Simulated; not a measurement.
Input

```
crystal:
  periodic: [false, false, false]
  atoms:
    - symbol: C
      position_ang: [-2.426547, -1.015342, -0.077963]
    - symbol: Mg
      position_ang: [1.737504, -0.420961, 1.014858]
    - symbol: N
      position_ang: [-1.472272, -0.480404, -0.509746]
    - symbol: Si
      position_ang: [0.080783, 0.248334, -0.969996]
    - symbol: H
      position_ang: [-0.219007, 1.696449, -1.155010]
    - symbol: H
      position_ang: [0.372969, -0.303108, -2.323392]
basis:
  gaussian: {orbitals: def2-TZVPD}
hamiltonian: {xc: {name: PBE0}}
output: {forces: true, orbitals: {seedname: orbitals}}
magnetization: {spin_polarized: true, initial_magnetization: 1}
```

Run with:

```sh
dft run input.yaml --threads 2 --pin off --max-ram 4350MiB --events-out events.jsonl --progress --plain --runs-dir runs
```

Geometry: B3LYP-D3(BJ)/6-311G**.

All numbers below come from isolated molecule in a Gaussian basis; Kohn-Sham density functional theory, functional PBE0.

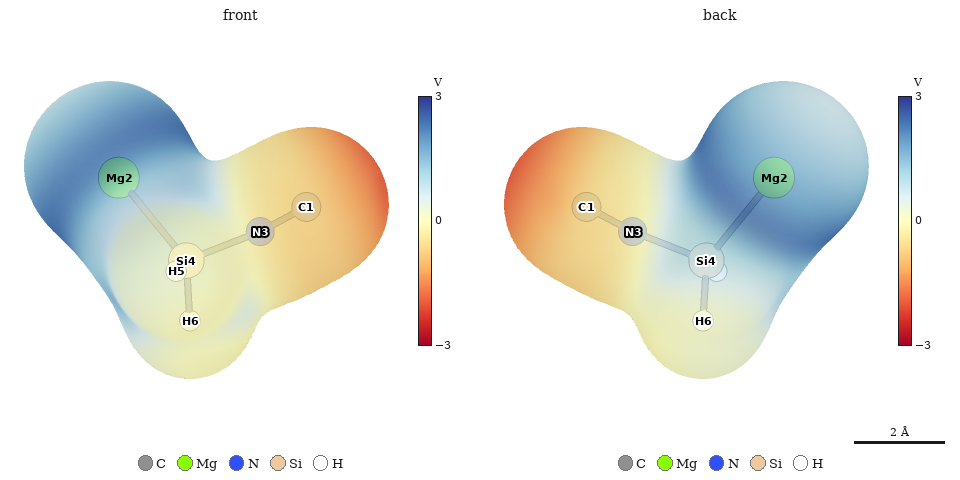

CH₂MgNSi (SMILES [C][N][SiH2][Mg]) (doublet). The molecular electrostatic potential painted on the density surface at 0.002 e/bohr³, seen from the front and from behind; the colour scale runs from red (negative) to blue (positive).

**Describe the electrostatic potential map.**

The most negative region (about −1.9 V) lies over C1, the most positive (about +2.4 V) over Mg2.

**What dipole moment does the calculation give?**

Its dipole moment is 4.83 D.

Timing: the run behind this (6 atoms in its input) took 9 s (wall time) on 2 threads of Intel Xeon at 2.7 GHz. The host was shared, and the program was a development build.
